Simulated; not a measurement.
Te2Mo (2H monolayer), computed twice by G0W0.

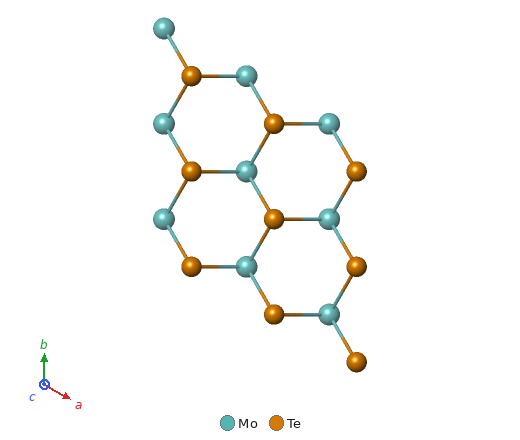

The structure (molybdenum teal, tellurium orange). 3×3×1 cells are drawn.

The cell holds 3 atoms: 1 Mo and 2 Te. Cell: a = 3.555 Å, b = 3.555 Å, c = 30.400 Å, α = 90.0°, β = 90.0°, γ = 120.0°. Vacuum lies along c.

```xyz
3
Lattice="3.5550 0.0000 0.0000 -1.7775 3.0787 0.0000 0.0000 0.0000 30.4000" Properties=species:S:1:pos:R:3
Mo    0.0000    2.0525   15.2000
Te    1.7775    1.0262   17.0078
Te    1.7775    1.0262   13.3922
```

The structure was relaxed with PBE. The runs that relaxed it are not among those shown. Spin-orbit coupling is left out unless a run names it. PAW set soft_2, made with PBE.

The first (start PBE, 6×6×1 mesh, 405 empty bands, screening to 66 eV; 1 × NVIDIA H100 80GB HBM3 (shared by 6 runs) with 3 threads of AMD EPYC 7R13 (Zen 3), shared host) gave, on its mesh: starting gap 1.08 eV, G0W0 gap 1.59 eV, mean of 1 + 4πα/V (set by the cell height) 4.01, 29 s.

The second changes mesh from 6×6×1 to 3×3×1. What does it give?

It gave: starting gap 1.03 eV, G0W0 gap 1.41 eV, mean of 1 + 4πα/V (set by the cell height) 4.60, 13 s. The G0W0 gap moves by −0.18 eV, −0.05 eV from the start and −0.13 eV from the correction. Σc changes by +0.50 eV at the valence top and −0.70 eV at the conduction bottom, and Σx − Vxc between them by +1.07 eV.

Limits: not at the basis limit; coarse mesh for a sheet; no spin-orbit coupling.

[Paths, hosts, dates, memory and timing lines, banners, echoed tables and standing remarks are left out of the program output.]

[Logs are printed without paths, hosts, clocks, repeated set-up lines and the standing remarks that a program may print on its own settings, such as how far it seeks lower states.]

[Runs of the session that timed out or met a known fault of the program may be left out.]

[Cells called generated may have been cut or substituted from an entry of the Crystallography Open Database or the Materials Project.]

[Hosts, paths, dates, database ids (printed as entryN), source tags and the programs' standing remarks are cut or masked in the printed files.]
